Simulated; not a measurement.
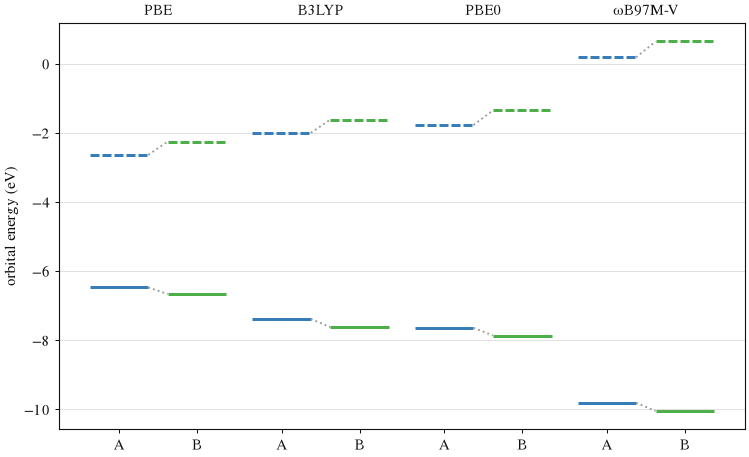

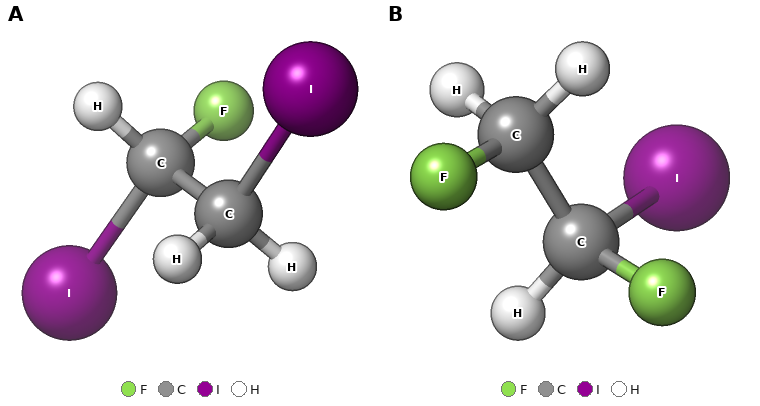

One change: A, C₂H₃FI₂ (SMILES F[C@@H](I)CI), becomes B, C₂H₃F₂I (SMILES FC[C@H](F)I). I on C is replaced by F. HOMO (solid) and LUMO (dashed) computed in def2-TZVPP at PBE0-D4/def2-TZVP geometries, both minima by their frequencies, gas phase. Empty levels above zero depend strongly on the basis.

### What does the change do to HOMO and LUMO?

PBE: the HOMO falls by 0.19 eV, the LUMO rises by 0.38 eV, and the separation goes from 3.84 to 4.41 eV. B3LYP: the HOMO falls by 0.24 eV, the LUMO rises by 0.38 eV, and the separation goes from 5.39 to 6.01 eV. PBE0: the HOMO falls by 0.23 eV, the LUMO rises by 0.42 eV, and the separation goes from 5.86 to 6.51 eV. ωB97M-V: the HOMO falls by 0.24 eV, the LUMO rises by 0.46 eV, and the separation goes from 9.99 to 10.70 eV.

### Do the functionals agree on the effect?

They agree on the direction for both levels; the HOMO shift lies between −0.24 and −0.19 eV and the LUMO shift between 0.38 and 0.46 eV, while the separations themselves differ by up to 6.3 eV between functionals.

Caveats: core potentials past krypton; spin-orbit coupling is left out, and with I it can shift these values; one conformer of each flexible molecule.
